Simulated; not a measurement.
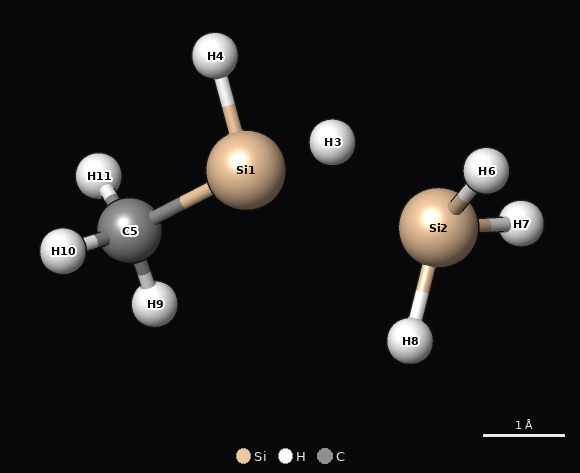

Starting structure of CH8Si2. The picture is a ball-and-stick view, seen at a tilt.

The reaction that was planned forms Si2–H3 and breaks Si1–Si2, Si1–H3 (atoms numbered from 1 in input order).

Theory: RKS PBE0-D4/def2-SVP.

Input file:
```yaml
crystal:
  periodic: [false, false, false]
  atoms:
    - {symbol: Si, position_ang: [-0.694500, 0.577100, 0.475200]}
    - {symbol: Si, position_ang: [1.859600, 0.156600, 0.627200]}
    - {symbol: H, position_ang: [0.720900, 0.705500, -0.752300]}
    - {symbol: H, position_ang: [-1.240400, 1.881700, 0.047200]}
    - {symbol: C, position_ang: [-1.705700, -0.662700, -0.572700]}
    - {symbol: H, position_ang: [2.029900, 1.231600, 1.589800]}
    - {symbol: H, position_ang: [3.137200, 0.107500, -0.133300]}
    - {symbol: H, position_ang: [1.641700, -1.215100, 1.060900]}
    - {symbol: H, position_ang: [-1.170100, -1.602500, -0.678300]}
    - {symbol: H, position_ang: [-2.654200, -0.885600, -0.091700]}
    - {symbol: H, position_ang: [-1.924500, -0.294100, -1.572100]}
basis:
  gaussian: {orbitals: def2-SVP}
hamiltonian: {xc: pbe0, dispersion: d4}
relax: {f_tol: 0.08, max_steps: 120, escape_saddle: false, constraints: [{distance: [1, 2]}, {distance: [0, 1]}, {distance: [0, 2]}]}
```

Predict the outcome.

Answer. The optimiser took 4 steps. H7 moves most after the best rigid fit: 0.39 Å. Largest moves by element: H 0.39 Å, Si 0.09 Å, C 0.04 Å. Near-neighbour distances that change, for instance: Si2–H6 1.453 → 1.489 Å, Si2–H8 1.455 → 1.488 Å, Si1–H4 1.478 → 1.508 Å, C5–H10 1.087 → 1.103 Å. Bond angles that change, for instance: H6–Si2–H8 121.2° → 114.8°, H4–Si1–C5 102.6° → 107.9°, Si1–C5–H10 110.6° → 107.9°. The run took roughly 18 core-seconds on a shared host.

The structure at the end:

```xyz
11

Si   -0.7666    0.5576    0.5280
Si    1.7924    0.1668    0.6777
H     0.6445    0.6908   -0.7039
H    -1.0221    1.9467   -0.0013
C    -1.6901   -0.6788   -0.6006
H     2.1259    1.1665    1.7291
H     2.8578    0.2433   -0.3743
H     1.7445   -1.2441    1.1496
H    -1.1787   -1.6541   -0.5897
H    -2.6929   -0.8440   -0.1730
H    -1.8149   -0.3506   -1.6415
```

After the run, drawn alike:

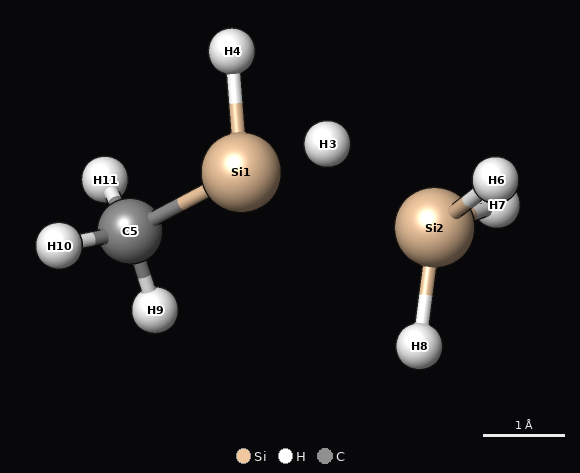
